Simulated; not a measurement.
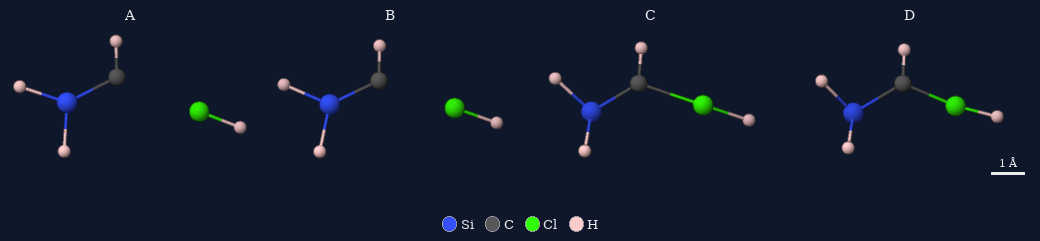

4 geometries from one relaxation of CH4ClSi (charge −1), in shuffled order. A ball-and-stick model, seen face on.

Method: RKS PBE-D4/def2-SVPD. (force threshold 0.03 eV/Å; at most 250 steps)

Put them in the order of the run, from the start to the converged end.

Answer. D, C, B, A. They are steps 0, 3, 6, 21, at +66.7 kcal/mol, +20.4 kcal/mol, +2.12 kcal/mol relative to the last. The atom that moves furthest after the best rigid fit is an H atom (0.78 Å). Largest moves by element: H 0.78 Å, Si 0.75 Å, Cl 0.75 Å, C 0.41 Å. Some distances before and after: C–Cl 1.829 → 2.759 Å, Cl–Si 3.184 → 4.095 Å, C–Si 1.963 → 1.727 Å, Cl–H 1.330 → 1.358 Å. Bonds break, among them: C–Cl (1.83 → 2.76 Å). Bond angles that change, for instance: C–Si–H 90.6° → 134.3°, C–Si–H 95.9° → 120.6°, H–Si–H 93.8° → 105.0°. The energy falls by 66.7 kcal/mol in 17 accepted moves (21 points after the start). Largest force component: 3.4 eV/Å at the start, 0.0055 eV/Å at the end. The line search rejected the trial steps at points 8, 13, 15, 16 of the run, counted from 0. The forces were under the threshold at step 17 (counted from 0), but the run went on from there.

Timing: the run behind this (7 atoms in its input) took 36 s on 2 threads of Arm Neoverse V1. The command was `dft run in.yaml --threads 2 --pin off --events-out ev --progress --plain --max-ram 4352MiB`. The host was shared, so the time is rough. The program was a development build.
